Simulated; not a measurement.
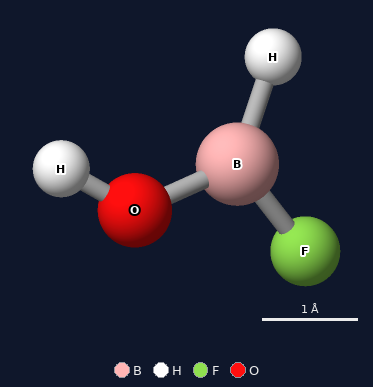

Fig. 1: The input geometry (ball-and-stick view, seen at an oblique angle).

**Molecular dynamics of BH$_{2}$OF (part 1 of 4)**

The run: molecular dynamics of BH$_{2}$OF. Method and program: RKS B3LYP/def2-mTZVP.

It belongs to a series of runs on one base structure; here: dynamics from the last frame of an earlier run.

Input:
```yaml
crystal:
  periodic: [false, false, false]
  atoms:
    - { symbol: B, position_ang: [-0.033028, -0.408012, -0.056836] }
    - { symbol: H, position_ang: [0.266913, -1.233729, 0.756154] }
    - { symbol: F, position_ang: [0.919842, 0.379239, -0.46198] }
    - { symbol: O, position_ang: [-1.191718, -0.079264, -0.554493] }
    - { symbol: H, position_ang: [-2.041229, -0.304861, -0.26204] }
basis:
  gaussian: { orbitals: def2-mTZVP }
hamiltonian:
  xc: b3lyp
md:
  timestep: 0.25
  n_steps: 100
  ensemble: nvt_langevin
  temperature: 1500.0
  initial_velocities: maxwell_boltzmann
  seed: 589197
  friction: 0.01
```

Machine: 1 thread of Intel Xeon @ 2.50GHz (Skylake/Cascade Lake), 32 GiB of memory available, shared host.

Launched with:
```bash
dft run input.yaml --threads 1 --pin off --max-ram 2048MiB --backend cpu --events-out ev --progress --plain --runs-dir out
```

The program's output:
```
Engine: dft, x86_64-unknown-linux-gnu
Functional definition: B3LYP
  parameter a0 = 0.2
  parameter ax = 0.72
  parameter ac = 0.81
  exchange = (1 - a0 - ax)*slater_x + ax*b88_x + a0*exact_x
  correlation = (1 - ac)*vwn_rpa_c + ac*lyp_c
557 factors; their error is unknown
mean field evaluation 1: about -5472.5067 eV, gradient 6.0e1 eV
mean field evaluation 2: about -5463.7419 eV, gradient 9.3e1 eV
mean field evaluation 4: about -5477.7232 eV, gradient 4.7e0 eV
mean field evaluation 8: about -5477.7531 eV, gradient 1.3e-2 eV
mean field -5477.75699996 eV, -201.3038567915 hartree, gradient 6.6e-5 eV, S^2 0.000000; 0 other end points of the search recorded, 0 dependent functions left out
the calculation of the forces begins
reference -5477.75719433 eV, -201.3038639345 hartree; 12, 12 occupied and 56, 56 virtual orbitals, 557 factors
md step     0: t =     0.00 fs  T =  1200.0 K  F+E_penalty+E_count = -5477.75699996 eV  E_kin = 0.775560 eV  (24 SCF iters)
these checks for a lower state are left out or cut short: starts, cluster_reference, orbital_swaps, neighbouring_geometries, increment
557 factors; their error is unknown
mean field evaluation 16: about -5477.7627 eV, gradient 5.2e-1 eV
mean field -5477.76800256 eV, -201.3042611295 hartree, gradient 2.3e-5 eV, S^2 0.000000; 0 other end points of the search recorded, 0 dependent functions left out
the calculation of the forces begins
reference -5477.76819702 eV, -201.3042682760 hartree; 12, 12 occupied and 56, 56 virtual orbitals, 557 factors
md step     1: t =     0.25 fs  T =  1194.4 K  F+E_penalty+E_count = -5477.76800256 eV  E_kin = 0.771968 eV  (30 SCF iters)
[... from here on the SCF iterations and repeated set-up lines of each step are left out, up to the last step ...]
md step     2: t =     0.50 fs  T =  1247.4 K  F+E_penalty+E_count = -5477.77904528 eV  E_kin = 0.806189 eV  (30 SCF iters)
md step     3: t =     0.75 fs  T =  1242.9 K  F+E_penalty+E_count = -5477.78873666 eV  E_kin = 0.803295 eV  (30 SCF iters)
md step     4: t =     1.00 fs  T =  1228.1 K  F+E_penalty+E_count = -5477.79574308 eV  E_kin = 0.793744 eV  (30 SCF iters)
md step     5: t =     1.25 fs  T =  1260.2 K  F+E_penalty+E_count = -5477.79937220 eV  E_kin = 0.814445 eV  (30 SCF iters)
md step     6: t =     1.50 fs  T =  1340.5 K  F+E_penalty+E_count = -5477.80004424 eV  E_kin = 0.866345 eV  (31 SCF iters)
md step     7: t =     1.75 fs  T =  1271.9 K  F+E_penalty+E_count = -5477.79822850 eV  E_kin = 0.822024 eV  (30 SCF iters)
md step     8: t =     2.00 fs  T =  1302.8 K  F+E_penalty+E_count = -5477.79400829 eV  E_kin = 0.841975 eV  (31 SCF iters)
md step     9: t =     2.25 fs  T =  1287.5 K  F+E_penalty+E_count = -5477.78762768 eV  E_kin = 0.832130 eV  (31 SCF iters)
md step    10: t =     2.50 fs  T =  1256.7 K  F+E_penalty+E_count = -5477.78028748 eV  E_kin = 0.812175 eV  (31 SCF iters)
md step    11: t =     2.75 fs  T =  1249.1 K  F+E_penalty+E_count = -5477.77213366 eV  E_kin = 0.807272 eV  (30 SCF iters)
md step    12: t =     3.00 fs  T =  1241.2 K  F+E_penalty+E_count = -5477.76233671 eV  E_kin = 0.802163 eV  (31 SCF iters)
md step    13: t =     3.25 fs  T =  1224.4 K  F+E_penalty+E_count = -5477.75153920 eV  E_kin = 0.791314 eV  (30 SCF iters)
md step    14: t =     3.50 fs  T =  1167.2 K  F+E_penalty+E_count = -5477.74311078 eV  E_kin = 0.754369 eV  (30 SCF iters)
md step    15: t =     3.75 fs  T =  1139.3 K  F+E_penalty+E_count = -5477.73701305 eV  E_kin = 0.736334 eV  (30 SCF iters)
md step    16: t =     4.00 fs  T =  1201.6 K  F+E_penalty+E_count = -5477.73158009 eV  E_kin = 0.776598 eV  (26 SCF iters)
md step    17: t =     4.25 fs  T =  1133.0 K  F+E_penalty+E_count = -5477.72623985 eV  E_kin = 0.732257 eV  (30 SCF iters)
md step    18: t =     4.50 fs  T =  1096.2 K  F+E_penalty+E_count = -5477.71884152 eV  E_kin = 0.708483 eV  (30 SCF iters)
md step    19: t =     4.75 fs  T =  1066.9 K  F+E_penalty+E_count = -5477.70922048 eV  E_kin = 0.689539 eV  (31 SCF iters)
md step    20: t =     5.00 fs  T =   971.8 K  F+E_penalty+E_count = -5477.69863710 eV  E_kin = 0.628061 eV  (30 SCF iters)
md step    21: t =     5.25 fs  T =   934.1 K  F+E_penalty+E_count = -5477.68742510 eV  E_kin = 0.603734 eV  (30 SCF iters)
md step    22: t =     5.50 fs  T =   872.5 K  F+E_penalty+E_count = -5477.67548986 eV  E_kin = 0.563876 eV  (30 SCF iters)
md step    23: t =     5.75 fs  T =   856.4 K  F+E_penalty+E_count = -5477.66288460 eV  E_kin = 0.553514 eV  (30 SCF iters)
md step    24: t =     6.00 fs  T =   874.1 K  F+E_penalty+E_count = -5477.64977023 eV  E_kin = 0.564943 eV  (31 SCF iters)
md step    25: t =     6.25 fs  T =   820.6 K  F+E_penalty+E_count = -5477.63693030 eV  E_kin = 0.530333 eV  (30 SCF iters)
md step    26: t =     6.50 fs  T =   859.2 K  F+E_penalty+E_count = -5477.62443027 eV  E_kin = 0.555317 eV  (30 SCF iters)
md step    27: t =     6.75 fs  T =   817.1 K  F+E_penalty+E_count = -5477.61064058 eV  E_kin = 0.528087 eV  (31 SCF iters)
md step    28: t =     7.00 fs  T =   808.4 K  F+E_penalty+E_count = -5477.59515471 eV  E_kin = 0.522487 eV  (30 SCF iters)
md step    29: t =     7.25 fs  T =   825.4 K  F+E_penalty+E_count = -5477.57795234 eV  E_kin = 0.533462 eV  (30 SCF iters)
md step    30: t =     7.50 fs  T =   761.7 K  F+E_penalty+E_count = -5477.56118274 eV  E_kin = 0.492274 eV  (30 SCF iters)
md step    31: t =     7.75 fs  T =   725.0 K  F+E_penalty+E_count = -5477.54584797 eV  E_kin = 0.468565 eV  (30 SCF iters)
md step    32: t =     8.00 fs  T =   783.5 K  F+E_penalty+E_count = -5477.53194392 eV  E_kin = 0.506378 eV  (30 SCF iters)
md step    33: t =     8.25 fs  T =   784.0 K  F+E_penalty+E_count = -5477.52131851 eV  E_kin = 0.506727 eV  (30 SCF iters)
md step    34: t =     8.50 fs  T =   795.2 K  F+E_penalty+E_count = -5477.51196377 eV  E_kin = 0.513963 eV  (26 SCF iters)
md step    35: t =     8.75 fs  T =   795.6 K  F+E_penalty+E_count = -5477.50102408 eV  E_kin = 0.514184 eV  (30 SCF iters)
md step    36: t =     9.00 fs  T =   754.6 K  F+E_penalty+E_count = -5477.48988183 eV  E_kin = 0.487680 eV  (30 SCF iters)
md step    37: t =     9.25 fs  T =   638.5 K  F+E_penalty+E_count = -5477.47951620 eV  E_kin = 0.412634 eV  (30 SCF iters)
md step    38: t =     9.50 fs  T =   661.7 K  F+E_penalty+E_count = -5477.46972718 eV  E_kin = 0.427681 eV  (31 SCF iters)
md step    39: t =     9.75 fs  T =   687.5 K  F+E_penalty+E_count = -5477.46009689 eV  E_kin = 0.444316 eV  (31 SCF iters)
md step    40: t =    10.00 fs  T =   632.4 K  F+E_penalty+E_count = -5477.45000148 eV  E_kin = 0.408701 eV  (31 SCF iters)
md step    41: t =    10.25 fs  T =   579.9 K  F+E_penalty+E_count = -5477.43958525 eV  E_kin = 0.374766 eV  (31 SCF iters)
md step    42: t =    10.50 fs  T =   590.5 K  F+E_penalty+E_count = -5477.42867414 eV  E_kin = 0.381641 eV  (31 SCF iters)
md step    43: t =    10.75 fs  T =   613.2 K  F+E_penalty+E_count = -5477.41721335 eV  E_kin = 0.396300 eV  (31 SCF iters)
md step    44: t =    11.00 fs  T =   568.5 K  F+E_penalty+E_count = -5477.40625068 eV  E_kin = 0.367448 eV  (31 SCF iters)
md step    45: t =    11.25 fs  T =   594.6 K  F+E_penalty+E_count = -5477.39555418 eV  E_kin = 0.384274 eV  (31 SCF iters)
md step    46: t =    11.50 fs  T =   603.5 K  F+E_penalty+E_count = -5477.38552825 eV  E_kin = 0.390033 eV  (31 SCF iters)
md step    47: t =    11.75 fs  T =   605.4 K  F+E_penalty+E_count = -5477.37733273 eV  E_kin = 0.391263 eV  (31 SCF iters)
md step    48: t =    12.00 fs  T =   572.4 K  F+E_penalty+E_count = -5477.37098164 eV  E_kin = 0.369925 eV  (31 SCF iters)
md step    49: t =    12.25 fs  T =   600.6 K  F+E_penalty+E_count = -5477.36733241 eV  E_kin = 0.388162 eV  (31 SCF iters)
md step    50: t =    12.50 fs  T =   625.7 K  F+E_penalty+E_count = -5477.36861642 eV  E_kin = 0.404370 eV  (31 SCF iters)
md step    51: t =    12.75 fs  T =   679.1 K  F+E_penalty+E_count = -5477.37469150 eV  E_kin = 0.438891 eV  (25 SCF iters)
md step    52: t =    13.00 fs  T =   719.6 K  F+E_penalty+E_count = -5477.38385459 eV  E_kin = 0.465077 eV  (31 SCF iters)
md step    53: t =    13.25 fs  T =   788.9 K  F+E_penalty+E_count = -5477.39596029 eV  E_kin = 0.509858 eV  (31 SCF iters)
md step    54: t =    13.50 fs  T =   839.3 K  F+E_penalty+E_count = -5477.41043065 eV  E_kin = 0.542411 eV  (31 SCF iters)
md step    55: t =    13.75 fs  T =   883.5 K  F+E_penalty+E_count = -5477.42911850 eV  E_kin = 0.571011 eV  (30 SCF iters)
md step    56: t =    14.00 fs  T =   945.3 K  F+E_penalty+E_count = -5477.45267452 eV  E_kin = 0.610975 eV  (31 SCF iters)
md step    57: t =    14.25 fs  T =  1034.1 K  F+E_penalty+E_count = -5477.47793599 eV  E_kin = 0.668318 eV  (31 SCF iters)
md step    58: t =    14.50 fs  T =  1149.8 K  F+E_penalty+E_count = -5477.50223348 eV  E_kin = 0.743146 eV  (31 SCF iters)
md step    59: t =    14.75 fs  T =  1173.1 K  F+E_penalty+E_count = -5477.52484708 eV  E_kin = 0.758181 eV  (31 SCF iters)
md step    60: t =    15.00 fs  T =  1210.3 K  F+E_penalty+E_count = -5477.54557813 eV  E_kin = 0.782248 eV  (32 SCF iters)
md step    61: t =    15.25 fs  T =  1371.8 K  F+E_penalty+E_count = -5477.56418888 eV  E_kin = 0.886581 eV  (31 SCF iters)
md step    62: t =    15.50 fs  T =  1330.6 K  F+E_penalty+E_count = -5477.57909218 eV  E_kin = 0.859984 eV  (31 SCF iters)
md step    63: t =    15.75 fs  T =  1239.7 K  F+E_penalty+E_count = -5477.58923433 eV  E_kin = 0.801192 eV  (31 SCF iters)
md step    64: t =    16.00 fs  T =  1174.0 K  F+E_penalty+E_count = -5477.59728968 eV  E_kin = 0.758749 eV  (31 SCF iters)
md step    65: t =    16.25 fs  T =  1135.2 K  F+E_penalty+E_count = -5477.60486262 eV  E_kin = 0.733654 eV  (31 SCF iters)
md step    66: t =    16.50 fs  T =  1182.3 K  F+E_penalty+E_count = -5477.61240533 eV  E_kin = 0.764104 eV  (32 SCF iters)
md step    67: t =    16.75 fs  T =  1154.1 K  F+E_penalty+E_count = -5477.62145450 eV  E_kin = 0.745925 eV  (31 SCF iters)
md step    68: t =    17.00 fs  T =  1082.0 K  F+E_penalty+E_count = -5477.63283547 eV  E_kin = 0.699321 eV  (26 SCF iters)
md step    69: t =    17.25 fs  T =  1140.8 K  F+E_penalty+E_count = -5477.64860304 eV  E_kin = 0.737289 eV  (31 SCF iters)
md step    70: t =    17.50 fs  T =  1127.1 K  F+E_penalty+E_count = -5477.66858670 eV  E_kin = 0.728431 eV  (32 SCF iters)
md step    71: t =    17.75 fs  T =  1155.6 K  F+E_penalty+E_count = -5477.69105609 eV  E_kin = 0.746852 eV  (31 SCF iters)
md step    72: t =    18.00 fs  T =  1166.5 K  F+E_penalty+E_count = -5477.71548741 eV  E_kin = 0.753904 eV  (31 SCF iters)
md step    73: t =    18.25 fs  T =  1151.1 K  F+E_penalty+E_count = -5477.73905256 eV  E_kin = 0.743956 eV  (31 SCF iters)
md step    74: t =    18.50 fs  T =  1207.6 K  F+E_penalty+E_count = -5477.75929676 eV  E_kin = 0.780489 eV  (31 SCF iters)
md step    75: t =    18.75 fs  T =  1319.1 K  F+E_penalty+E_count = -5477.77551361 eV  E_kin = 0.852529 eV  (30 SCF iters)
md step    76: t =    19.00 fs  T =  1327.0 K  F+E_penalty+E_count = -5477.78598980 eV  E_kin = 0.857623 eV  (31 SCF iters)
md step    77: t =    19.25 fs  T =  1378.9 K  F+E_penalty+E_count = -5477.78994764 eV  E_kin = 0.891210 eV  (30 SCF iters)
md step    78: t =    19.50 fs  T =  1330.0 K  F+E_penalty+E_count = -5477.78861326 eV  E_kin = 0.859571 eV  (30 SCF iters)
md step    79: t =    19.75 fs  T =  1290.4 K  F+E_penalty+E_count = -5477.78286437 eV  E_kin = 0.833988 eV  (30 SCF iters)
md step    80: t =    20.00 fs  T =  1254.9 K  F+E_penalty+E_count = -5477.77438513 eV  E_kin = 0.811043 eV  (30 SCF iters)
md step    81: t =    20.25 fs  T =  1179.8 K  F+E_penalty+E_count = -5477.76397262 eV  E_kin = 0.762525 eV  (30 SCF iters)
md step    82: t =    20.50 fs  T =  1222.0 K  F+E_penalty+E_count = -5477.75284078 eV  E_kin = 0.789794 eV  (30 SCF iters)
md step    83: t =    20.75 fs  T =  1262.6 K  F+E_penalty+E_count = -5477.74201760 eV  E_kin = 0.815998 eV  (30 SCF iters)
md step    84: t =    21.00 fs  T =  1320.5 K  F+E_penalty+E_count = -5477.73331300 eV  E_kin = 0.853434 eV  (30 SCF iters)
md step    85: t =    21.25 fs  T =  1312.2 K  F+E_penalty+E_count = -5477.73013672 eV  E_kin = 0.848090 eV  (30 SCF iters)
md step    86: t =    21.50 fs  T =  1349.1 K  F+E_penalty+E_count = -5477.73239316 eV  E_kin = 0.871933 eV  (26 SCF iters)
md step    87: t =    21.75 fs  T =  1368.4 K  F+E_penalty+E_count = -5477.73763021 eV  E_kin = 0.884378 eV  (31 SCF iters)
md step    88: t =    22.00 fs  T =  1317.0 K  F+E_penalty+E_count = -5477.74355329 eV  E_kin = 0.851167 eV  (30 SCF iters)
md step    89: t =    22.25 fs  T =  1389.2 K  F+E_penalty+E_count = -5477.75047638 eV  E_kin = 0.897864 eV  (29 SCF iters)
md step    90: t =    22.50 fs  T =  1352.3 K  F+E_penalty+E_count = -5477.75831388 eV  E_kin = 0.873968 eV  (29 SCF iters)
md step    91: t =    22.75 fs  T =  1384.5 K  F+E_penalty+E_count = -5477.76711085 eV  E_kin = 0.894800 eV  (29 SCF iters)
md step    92: t =    23.00 fs  T =  1437.1 K  F+E_penalty+E_count = -5477.77532168 eV  E_kin = 0.928781 eV  (29 SCF iters)
md step    93: t =    23.25 fs  T =  1454.7 K  F+E_penalty+E_count = -5477.78185282 eV  E_kin = 0.940196 eV  (29 SCF iters)
md step    94: t =    23.50 fs  T =  1476.6 K  F+E_penalty+E_count = -5477.78559321 eV  E_kin = 0.954351 eV  (30 SCF iters)
md step    95: t =    23.75 fs  T =  1562.7 K  F+E_penalty+E_count = -5477.78590655 eV  E_kin = 1.009981 eV  (30 SCF iters)
md step    96: t =    24.00 fs  T =  1558.0 K  F+E_penalty+E_count = -5477.78321502 eV  E_kin = 1.006916 eV  (30 SCF iters)
md step    97: t =    24.25 fs  T =  1548.7 K  F+E_penalty+E_count = -5477.77679859 eV  E_kin = 1.000904 eV  (30 SCF iters)
md step    98: t =    24.50 fs  T =  1477.3 K  F+E_penalty+E_count = -5477.76543019 eV  E_kin = 0.954808 eV  (30 SCF iters)
md step    99: t =    24.75 fs  T =  1448.6 K  F+E_penalty+E_count = -5477.75079802 eV  E_kin = 0.936250 eV  (30 SCF iters)
these checks for a lower state are left out or cut short: starts, cluster_reference, orbital_swaps, neighbouring_geometries, increment
557 factors; their error is unknown
mean field -5477.73488588 eV, -201.3030441139 hartree, gradient 2.2e-5 eV, S^2 0.000000; 0 other end points of the search recorded, 0 dependent functions left out
the calculation of the forces begins
reference -5477.73507779 eV, -201.3030511665 hartree; 12, 12 occupied and 56, 56 virtual orbitals, 557 factors
557 factors; their error is unknown
mean field evaluation 800: about -5477.7349 eV, gradient 2.3e-5 eV
mean field -5477.73488588 eV, -201.3030441139 hartree, gradient 2.3e-5 eV, S^2 0.000000; 1 other end points of the search recorded, 0 dependent functions left out
the calculation of the forces begins
reference -5477.73507779 eV, -201.3030511665 hartree; 12, 12 occupied and 56, 56 virtual orbitals, 557 factors
md step   100: t =    25.00 fs  T =  1353.6 K  F+E_penalty+E_count = -5477.73488588 eV  E_kin = 0.874820 eV  (25 SCF iters)
```

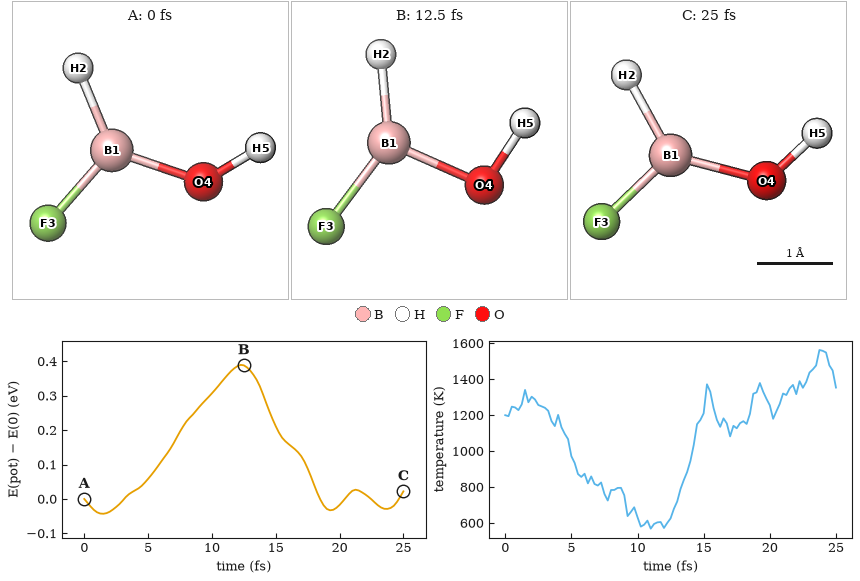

Fig. 2: Frames of the molecular dynamics (ball-and-stick, seen on its broad side) above the curves, on which the letters mark them. The trajectory kept here has 101 frames over 25 fs. The temperature starts at 1200 K, ranges from 569 to 1563 K and averages 1222 K over the second half. The potential energy ends 0.022 eV above its first value. After an unweighted best fit of the last frame on the first, the root-mean-square displacement is 0.10 Å.

```
Total energy: -5477.73507779 eV, -201.3030511665 hartree
Atom 0 at     0.001319    -0.503575    -0.355033 Å, force     0.382462    -2.967715     0.034115 eV/Å
Atom 1 at     0.580733    -1.589322    -0.219998 Å, force    -1.431009     0.110195     0.034042 eV/Å
Atom 2 at     0.943107     0.369719    -0.396040 Å, force     1.180340     2.607144    -0.132678 eV/Å
Atom 3 at    -1.277772    -0.159214    -0.528699 Å, force     1.047149     1.804236    -0.060067 eV/Å
Atom 4 at    -1.967904    -0.780305    -0.482055 Å, force    -1.178943    -1.553860     0.124587 eV/Å
Dipole moment:    -0.364548    -0.322075     0.032712 e Å
```

Trajectory as extended XYZ (Å, eV, eV/Å), 101 frames, from step=0 to step=100:
```
5
Properties=species:S:1:pos:R:3:forces:R:3 step=0 time_fs=0.0 energy=-5477.75700 temperature=1200.0
B    -0.0330   -0.4080   -0.0568    0.6828  -0.7905   1.5182
H     0.2669   -1.2337    0.7562   -0.3704  -0.1097  -0.1653
F     0.9198    0.3792   -0.4620    1.8965   0.7732  -0.5892
O    -1.1917   -0.0793   -0.5545   -0.5700   1.1694  -1.6151
H    -2.0412   -0.3049   -0.2620   -1.6389  -1.0425   0.8514
5
Properties=species:S:1:pos:R:3:forces:R:3 step=1 time_fs=0.2 energy=-5477.76800 temperature=1194.4
B    -0.0338   -0.4123   -0.0585    0.8022  -0.7576   1.5094
H     0.2572   -1.2460    0.7507   -0.3357  -0.0770  -0.1892
F     0.9185    0.3808   -0.4600    1.8753   0.6920  -0.5234
O    -1.1890   -0.0770   -0.5556   -0.9630   1.1203  -1.5405
H    -2.0405   -0.3110   -0.2613   -1.3787  -0.9777   0.7436
5
Properties=species:S:1:pos:R:3:forces:R:3 step=2 time_fs=0.5 energy=-5477.77905 temperature=1247.4
B    -0.0347   -0.4166   -0.0602    0.9197  -0.7113   1.4885
H     0.2473   -1.2581    0.7448   -0.2982  -0.0511  -0.2053
F     0.9171    0.3825   -0.4581    1.8472   0.6047  -0.4555
O    -1.1863   -0.0746   -0.5567   -1.4008   1.0510  -1.4456
H    -2.0406   -0.3180   -0.2604   -1.0679  -0.8933   0.6178
5
Properties=species:S:1:pos:R:3:forces:R:3 step=3 time_fs=0.8 energy=-5477.78874 temperature=1242.9
B    -0.0356   -0.4212   -0.0617    1.0468  -0.6451   1.4540
H     0.2374   -1.2699    0.7385   -0.2593  -0.0324  -0.2135
F     0.9158    0.3843   -0.4562    1.8063   0.5053  -0.3832
O    -1.1837   -0.0723   -0.5579   -1.8768   0.9618  -1.3342
H    -2.0414   -0.3251   -0.2587   -0.7170  -0.7895   0.4769
5
Properties=species:S:1:pos:R:3:forces:R:3 step=4 time_fs=1.0 energy=-5477.79574 temperature=1228.1
B    -0.0367   -0.4257   -0.0631    1.1776  -0.5769   1.4162
H     0.2273   -1.2825    0.7321   -0.2217  -0.0061  -0.2254
F     0.9148    0.3861   -0.4544    1.7544   0.3964  -0.3080
O    -1.1812   -0.0700   -0.5591   -2.3485   0.8630  -1.2150
H    -2.0425   -0.3315   -0.2555   -0.3618  -0.6765   0.3321
5
Properties=species:S:1:pos:R:3:forces:R:3 step=5 time_fs=1.2 energy=-5477.79937 temperature=1260.2
B    -0.0377   -0.4304   -0.0646    1.3068  -0.5004   1.3749
H     0.2170   -1.2954    0.7256   -0.1842   0.0267  -0.2419
F     0.9141    0.3881   -0.4526    1.6893   0.2757  -0.2301
O    -1.1789   -0.0678   -0.5603   -2.7516   0.7716  -1.1058
H    -2.0431   -0.3372   -0.2519   -0.0604  -0.5735   0.2029
5
Properties=species:S:1:pos:R:3:forces:R:3 step=6 time_fs=1.5 energy=-5477.80004 temperature=1340.5
B    -0.0387   -0.4353   -0.0662    1.4406  -0.4018   1.3200
H     0.2063   -1.3081    0.7182   -0.1415   0.0465  -0.2469
F     0.9135    0.3903   -0.4509    1.6137   0.1450  -0.1501
O    -1.1766   -0.0658   -0.5615   -3.1221   0.6847  -1.0045
H    -2.0432   -0.3433   -0.2483    0.2092  -0.4745   0.0814
5
Properties=species:S:1:pos:R:3:forces:R:3 step=7 time_fs=1.8 energy=-5477.79823 temperature=1271.9
B    -0.0395   -0.4401   -0.0680    1.5679  -0.2963   1.2568
H     0.1953   -1.3205    0.7102   -0.0956   0.0594  -0.2438
F     0.9131    0.3927   -0.4494    1.5362   0.0139  -0.0715
O    -1.1743   -0.0638   -0.5627   -3.4826   0.5933  -0.9001
H    -2.0432   -0.3505   -0.2446    0.4740  -0.3702  -0.0414
5
Properties=species:S:1:pos:R:3:forces:R:3 step=8 time_fs=2.0 energy=-5477.79401 temperature=1302.8
B    -0.0403   -0.4448   -0.0697    1.6768  -0.1969   1.1948
H     0.1839   -1.3334    0.7022   -0.0500   0.0822  -0.2478
F     0.9128    0.3951   -0.4481    1.4581  -0.1181   0.0061
O    -1.1723   -0.0618   -0.5639   -3.8110   0.4967  -0.7925
H    -2.0433   -0.3582   -0.2413    0.7261  -0.2640  -0.1605
```

The B3LYP/def2-mTZVP dynamics run behind this (5 atoms in its input) took 3.1 min on one thread of Intel Xeon Platinum 8259CL (Skylake/Cascade Lake). The machine was shared, and the program was a development build.
